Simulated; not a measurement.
# C8H6BF3Se (SMILES CC#CB1C=CC=C(C(F)(F)F)[Se]1): HF/ANO-RCC-VDZ (sfX2C)

Aim: the energy difference between two shapes of C8H6BF3Se at HF/ANO-RCC-VDZ (sfX2C), from 2 runs. 

Program for the calculation: unnamed code.

**1. The structure to begin with**

The species is C8H6BF3Se (19 atoms), typed as a singlet with charge 0. SMILES: `CC#CB1C=CC=C(C(F)(F)F)[Se]1`. Geometry: a GFN2-xTB relaxation, a rough one for these elements and not checked as a minimum.

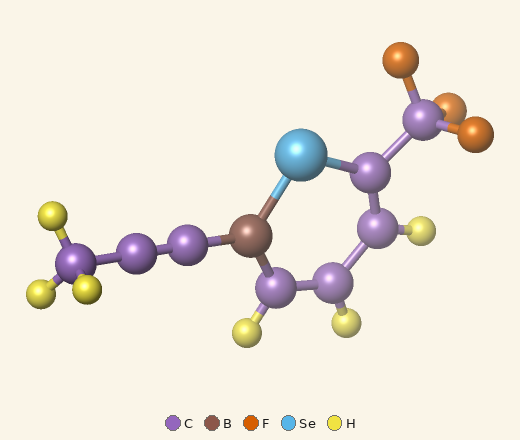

Viewed from a chosen angle; carbon purple, boron brown, fluorine orange, selenium blue, hydrogen yellow.

**2. The energy at HF/ANO-RCC-VDZ (sfX2C)**

Contents of job.yaml:

```yaml
crystal:
  periodic: [false, false, false]
  atoms:
    - {symbol: C, position_ang: [-4.691370, 0.539980, 0.007390]}
    - {symbol: C, position_ang: [-3.265670, 0.318170, -0.005360]}
    - {symbol: C, position_ang: [-2.071410, 0.132400, -0.011400]}
    - {symbol: B, position_ang: [-0.592080, -0.120970, -0.016380]}
    - {symbol: C, position_ang: [-0.009070, -1.527790, -0.007130]}
    - {symbol: C, position_ang: [1.316260, -1.833670, -0.003080]}
    - {symbol: C, position_ang: [2.371230, -0.884390, -0.009600]}
    - {symbol: C, position_ang: [2.215590, 0.463920, -0.031270]}
    - {symbol: C, position_ang: [3.433200, 1.334320, 0.000980]}
    - {symbol: F, position_ang: [4.453100, 0.840000, -0.718430]}
    - {symbol: F, position_ang: [3.908390, 1.497310, 1.251970]}
    - {symbol: F, position_ang: [3.194080, 2.567540, -0.470330]}
    - {symbol: Se, position_ang: [0.600050, 1.392940, -0.033100]}
    - {symbol: H, position_ang: [-4.930800, 1.477850, -0.493630]}
    - {symbol: H, position_ang: [-5.044170, 0.591640, 1.037610]}
    - {symbol: H, position_ang: [-5.204180, -0.277700, -0.499210]}
    - {symbol: H, position_ang: [-0.692390, -2.369090, -0.000920]}
    - {symbol: H, position_ang: [1.626540, -2.871230, 0.006930]}
    - {symbol: H, position_ang: [3.382720, -1.271230, -0.005040]}
basis:
  gaussian:
    orbitals: ANO-RCC-VDZ.json
hamiltonian:
  xc: hf
accuracy: high
scf:
  omitted_lower_state_checks: [increment, stability]
```

The basis set ANO-RCC-VDZ is read from a file made from the Basis Set Exchange's data (not shown).

Started as:

```bash
$ dft run job.yaml --threads 8 --pin off --max-ram 17400MiB --events-out events.jsonl --progress --plain --runs-dir runs
```

Output:

```text
Warning: RAYON_NUM_THREADS=8 ignored (pool sized by the plan → 8); use --threads N
Functional definition: HF
  name "HF"
  exchange = exact_x
  correlation = 0
these checks for a lower state are left out or cut short: stability, increment
4411 factors; integrals over basis functions are off by at most 4.5e-9 eV
mean field evaluation 1: about -83197.7375 eV, gradient 5.4e1 eV
mean field evaluation 2: about -83199.2036 eV, gradient 5.4e1 eV
mean field evaluation 4: about -83207.6330 eV, gradient 6.2e0 eV
mean field evaluation 8: about -83207.8304 eV, gradient 8.0e-1 eV
mean field evaluation 16: about -83207.8356 eV, gradient 2.8e-8 eV
mean field -83207.83562684 eV, -3057.8315589896 hartree, gradient 1.9e-8 eV, S^2 0.000000; 0 other end points of the search recorded, 0 dependent functions left out
reference -83207.83562684 eV, -3057.8315589896 hartree; 60, 60 occupied and 82, 82 virtual orbitals, 4411 factors
Total energy: -83207.83562684 eV, -3057.8315589896 hartree
Relativity: scalar
Checks for a lower state left out: stability, increment
```

It took 19 s on 8 threads of Intel Xeon 6975P-C (Granite Rapids), shared host; peak memory 1 GiB.

**3. The distorted shape**

Contents of job.yaml:

```yaml
crystal:
  periodic: [false, false, false]
  atoms:
    - {symbol: C, position_ang: [-4.689830, 0.506882, -0.007670]}
    - {symbol: C, position_ang: [-3.230383, 0.380094, 0.022633]}
    - {symbol: C, position_ang: [-2.092050, 0.126100, -0.027041]}
    - {symbol: B, position_ang: [-0.607658, -0.124764, 0.026772]}
    - {symbol: C, position_ang: [0.020385, -1.520063, -0.034442]}
    - {symbol: C, position_ang: [1.318755, -1.822251, 0.016887]}
    - {symbol: C, position_ang: [2.372171, -0.902230, -0.014994]}
    - {symbol: C, position_ang: [2.180262, 0.451180, 0.003744]}
    - {symbol: C, position_ang: [3.412990, 1.324013, 0.000492]}
    - {symbol: F, position_ang: [4.455457, 0.837249, -0.741738]}
    - {symbol: F, position_ang: [3.929670, 1.522028, 1.263380]}
    - {symbol: F, position_ang: [3.191000, 2.582822, -0.470145]}
    - {symbol: Se, position_ang: [0.621761, 1.387678, -0.029350]}
    - {symbol: H, position_ang: [-4.926735, 1.462644, -0.479720]}
    - {symbol: H, position_ang: [-5.052222, 0.624471, 1.035450]}
    - {symbol: H, position_ang: [-5.228569, -0.285567, -0.505652]}
    - {symbol: H, position_ang: [-0.695288, -2.369797, 0.000945]}
    - {symbol: H, position_ang: [1.603260, -2.900376, 0.024599]}
    - {symbol: H, position_ang: [3.373286, -1.294331, -0.000797]}
basis:
  gaussian:
    orbitals: ANO-RCC-VDZ.json
hamiltonian:
  xc: hf
accuracy: high
scf:
  omitted_lower_state_checks: [increment, stability]
```

The basis set ANO-RCC-VDZ is read from a file made from the Basis Set Exchange's data (not shown).

Started as:

```bash
$ dft run job.yaml --threads 8 --pin off --max-ram 17400MiB --events-out events.jsonl --progress --plain --runs-dir runs
```

Output:

```text
Warning: RAYON_NUM_THREADS=8 ignored (pool sized by the plan → 8); use --threads N
Functional definition: HF
  name "HF"
  exchange = exact_x
  correlation = 0
these checks for a lower state are left out or cut short: stability, increment
4406 factors; integrals over basis functions are off by at most 4.5e-9 eV
mean field evaluation 1: about -83197.1054 eV, gradient 5.5e1 eV
mean field evaluation 2: about -83198.5876 eV, gradient 5.5e1 eV
mean field evaluation 4: about -83207.2920 eV, gradient 6.1e0 eV
mean field evaluation 8: about -83207.4885 eV, gradient 7.5e-1 eV
mean field evaluation 16: about -83207.4935 eV, gradient 2.2e-8 eV
mean field -83207.49351937 eV, -3057.8189867722 hartree, gradient 1.7e-8 eV, S^2 0.000000; 0 other end points of the search recorded, 0 dependent functions left out
reference -83207.49351937 eV, -3057.8189867722 hartree; 60, 60 occupied and 82, 82 virtual orbitals, 4406 factors
Total energy: -83207.49351937 eV, -3057.8189867722 hartree
Relativity: scalar
Checks for a lower state left out: stability, increment
```

Wall time 18 s (8 threads of Intel Xeon 6975P-C (Granite Rapids), shared host); peak memory 1 GiB.

**4. Summary of results**

Level: HF/ANO-RCC-VDZ (sfX2C).

| quantity | value |
| --- | --- |
| first shape: total energy | -3057.83156 Eh |
| distorted shape: total energy | -3057.81899 Eh |
| energy change with the atoms displaced | 0.342 eV |

**Reading.** With the atoms displaced the energy rises by 0.34 eV (7.9 kcal/mol). The first shape isn't relaxed at this level, so the change isn't measured from a minimum.
